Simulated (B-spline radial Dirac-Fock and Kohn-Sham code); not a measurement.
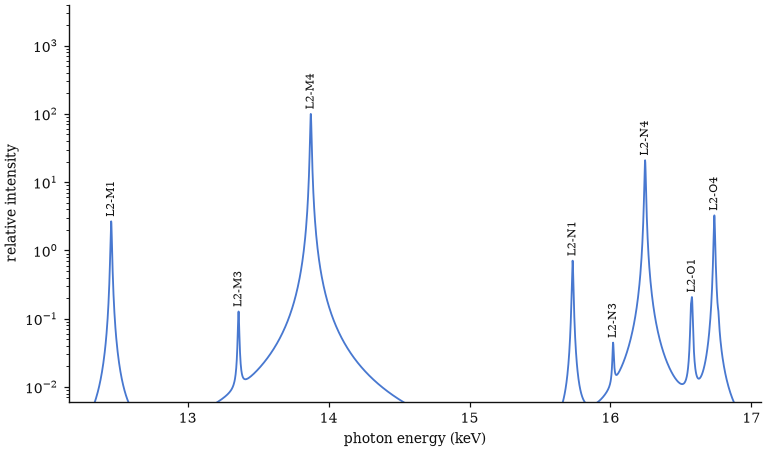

X-ray emission lines that fill an L2 (2p1/2) hole, broadened by a Lorentzian of 10 eV full width, on a logarithmic intensity axis. Multiplet splitting by the open shell is left out. System: At³⁺ ([Xe] 4f14 5d10 6s2 6p2). Computed with a B-spline radial code: independent-particle rates on relativistic LDA orbitals of the hole state (multipoles to L = 3), energies from Dirac–Fock ΔSCF.

Which line is the strongest, where is it and what share of the photons does it carry?

Answer. L2-M4 (Lβ1) at 13.874 keV, 78.1 % of the radiative decays.

What are the natural width, lifetime and fluorescence yield of the L2 hole?

Answer. Width 6.65 eV, lifetime 0.0990 fs, fluorescence yield 0.427.

How far apart are L2-M4 (Lβ1) and L2-N4 (Lγ1), and what is their intensity ratio?

Answer. 2.37 keV apart, with L2-N4 at 0.21 of the intensity of L2-M4.

What multipole carries the L2-M3 line?

Answer. E2; it is forbidden as an electric dipole and holds 0.092 % of the emission.
